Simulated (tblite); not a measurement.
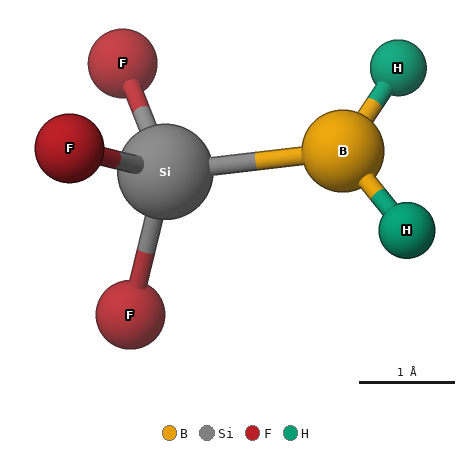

The structure (ball-and-stick view, seen at a tilt).

# Run report: BSiH2F3, energy and gradient calculation

BSiH2F3, multiplicity 3, computed with IPEA1-xTB, U-SCC, in an applied electric field (tblite 0.8.0).

The geometry is that of the parent species in another charge or spin state.

### The input (calc.py)
```python
"""IPEA1-xTB energy and gradient"""
import json
import numpy as np
from tblite.interface import Calculator
from tblite.library import ffi
from rdkit import Chem
from rdkit.Chem import AllChem

rdmol = Chem.AddHs(Chem.MolFromSmiles('B[Si](F)(F)F'))
AllChem.EmbedMolecule(rdmol, randomSeed=2894)
symbols = [a.GetSymbol() for a in rdmol.GetAtoms()]
numbers = np.array([a.GetAtomicNum() for a in rdmol.GetAtoms()])
positions = rdmol.GetConformer().GetPositions() / 0.529177210903

tb = Calculator("IPEA1-xTB", numbers, positions, charge=0, uhf=2)
tb.set("guess", 2)  # eeqbc
tb.add("spin-polarization", 1.0)
tb.add("electric-field", ffi.new("double[3]", [0.0014, 0.0133, 0.001]))  # atomic units
sp = tb.singlepoint()

print(f"E(total): {sp.get('energy') * 627.5095:.8f} kcal/mol")
eps = np.atleast_2d(sp.get("orbital-energies")) * 27.211386
occ = np.atleast_2d(sp.get("orbital-occupations"))
filled = occ.sum(axis=0) if eps.shape[0] == 1 else occ[0]
homo = np.nonzero(filled > 0.5)[0].max()
print(f"HOMO {eps[0, homo]:.4f} eV")
if homo + 1 < eps.shape[1]:
    print(f"LUMO {eps[0, homo + 1]:.4f} eV, gap {eps[0, homo + 1] - eps[0, homo]:.4f} eV")
mu = sp.get("dipole") * 2.541746
print(f"dipole: {np.linalg.norm(mu):.4f} D, components " + " ".join(f"{c:.4f}" for c in mu))
q = sp.get("charges")
g = sp.get("gradient")
print("atom     charge      dE/dx        dE/dy        dE/dz   (Eh/bohr)")
for i, s in enumerate(symbols):
    print(f"{s:<2}{i + 1:<3} {q[i]:9.4f} {g[i, 0]:12.7f} {g[i, 1]:12.7f} {g[i, 2]:12.7f}")
print(f"gradient norm {np.linalg.norm(g):.6f} Eh/bohr")
out = {k: np.asarray(sp.get(k)).tolist() for k in ("energy", "gradient", "charges", "dipole", "orbital-energies", "orbital-occupations")}
out.update(symbols=symbols, positions=(positions * 0.529177210903).tolist())
json.dump(out, open("results.json", "w"))
```

Run on 1 thread of Arm Neoverse V1, 24 GiB of memory available, shared host.

Launch command:
```bash
python calc.py
```

### What the program printed
```
------------------------------------------------------------
  cycle        total energy    energy error   density error
------------------------------------------------------------
      1     -20.66116687775  -2.0740562E+01   3.4125562E-01
      2     -20.70089156146  -3.9724684E-02   2.2094531E-01
      3     -20.78404457529  -8.3153014E-02   1.3320189E-01
      4     -20.84406331330  -6.0018738E-02   4.4366640E-02
      5     -20.87449262961  -3.0429316E-02   6.3568086E-03
      6     -20.87458008194  -8.7452326E-05   3.7611870E-03
      7     -20.87461087188  -3.0789947E-05   1.5346862E-03
      8     -20.87461511963  -4.2477438E-06   3.5035148E-04
      9     -20.87461540505  -2.8541988E-07   1.6114217E-04
     10     -20.87461549349  -8.8447692E-08   4.6063491E-05
     11     -20.87461550785  -1.4353056E-08   1.6552882E-05
------------------------------------------------------------

 total:                                   0.007 sec
E(total): -13099.01954002 kcal/mol
HOMO -9.7193 eV
LUMO -6.2087 eV, gap 3.5106 eV
dipole: 1.4086 D, components 1.2757 0.4721 0.3658
atom     charge      dE/dx        dE/dy        dE/dz   (Eh/bohr)
B 1     -0.1378   -0.0211323   -0.0042636    0.0046080
Si2      0.5468    0.0410941   -0.0569859    0.0083542
F 3     -0.1601   -0.0177176   -0.0061815    0.0414526
F 4     -0.1744   -0.0113371   -0.0106238   -0.0423548
F 5     -0.1296   -0.0087529    0.0674447   -0.0068414
H 6      0.0618    0.0126232   -0.0104474   -0.0050243
H 7     -0.0068    0.0052226    0.0210575   -0.0001943
gradient norm 0.122615 Eh/bohr
```

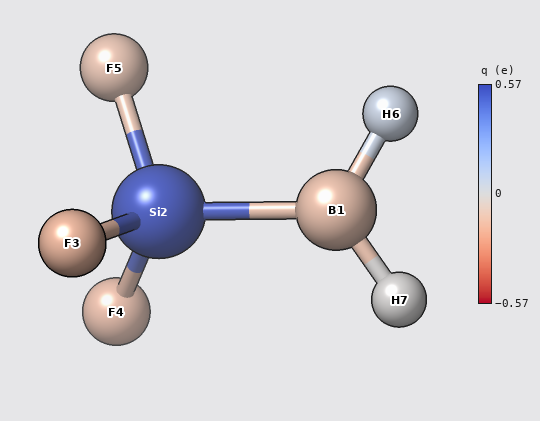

Mulliken charges, as the colour of each atom (ball-and-stick view, seen on its broad side; atoms are numbered from 1 in the order of the input). By element: B −0.14, Si +0.55, F −0.17 to −0.13 and H −0.01 to +0.06 e.

### Summary

- outcome: converged
- total energy: −20.874616 hartree
- basis functions: 33
- largest force: 3.638 eV/Å
- dipole moment: 1.41 D
- peak memory: 0.11 GiB

### Remarks

Settings chosen away from the usual ones: field; guess; spinpol.

Run time: the tblite run behind this (7 atoms in its input) took 0.28 s of wall time on one thread of Arm Neoverse V1. The machine was shared, so the time is rough.
